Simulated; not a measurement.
# Run report: C₂H₇AlClF, geometry relaxation

C₂H₇AlClF, set up with RKS CAM-B3LYP-D4/def2-SVP.

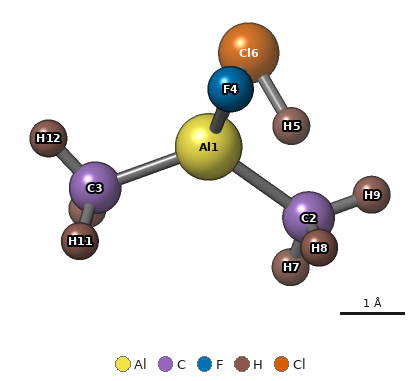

*The starting structure (ball-and-stick view, seen at a tilt; atoms are numbered from 1 in the order of the input). Sticks mark near contacts.*

Input:
```yaml
crystal:
  periodic: [false, false, false]
  atoms:
    - {symbol: Al, position_ang: [-0.556785, -0.334166, 0.206558]}
    - {symbol: C, position_ang: [1.109307, 0.344800, 1.127201]}
    - {symbol: C, position_ang: [-0.492185, -0.761097, -1.680807]}
    - {symbol: F, position_ang: [-1.531267, -1.184293, 1.242912]}
    - {symbol: H, position_ang: [-0.162319, 1.465930, 0.917963]}
    - {symbol: Cl, position_ang: [-1.376999, 1.986239, 0.440986]}
    - {symbol: H, position_ang: [1.870072, 0.675219, 0.416459]}
    - {symbol: H, position_ang: [1.425840, -0.631365, 1.524004]}
    - {symbol: H, position_ang: [1.155921, 0.999649, 2.005305]}
    - {symbol: H, position_ang: [-0.032881, 0.043199, -2.260311]}
    - {symbol: H, position_ang: [0.087764, -1.671176, -1.862158]}
    - {symbol: H, position_ang: [-1.496367, -0.932940, -2.078212]}
basis:
  gaussian: {orbitals: def2-SVP}
hamiltonian: {xc: {name: CAM-B3LYP}, dispersion: d4}
relax: {f_tol: 0.01, max_steps: 60, escape_saddle: true}
```

Command:
```bash
dft run in.yaml --threads 8 --pin off --events-out ev --progress --plain --max-ram 19148MiB
```

Output:
```
Error: invalid value for `relax.escape_saddle`: a Gaussian basis doesn't support `true`; leave it out, and run phonons on the result
```

Outcome:

- outcome: refused by the program
- hardware: 8 threads of Arm Neoverse V2, 23 GiB of memory available, shared host

What went wrong:

The program refused the input: “invalid value for `relax.escape_saddle`: a Gaussian basis doesn't support `true`; leave it out, and run phonons on the result”

The CAM-B3LYP-D4/def2-SVP relaxation behind this (12 atoms in its input) lasted 0.05 s of wall time on 8 threads of Arm Neoverse V2. The machine was shared, so the time is rough. The program was a development build.
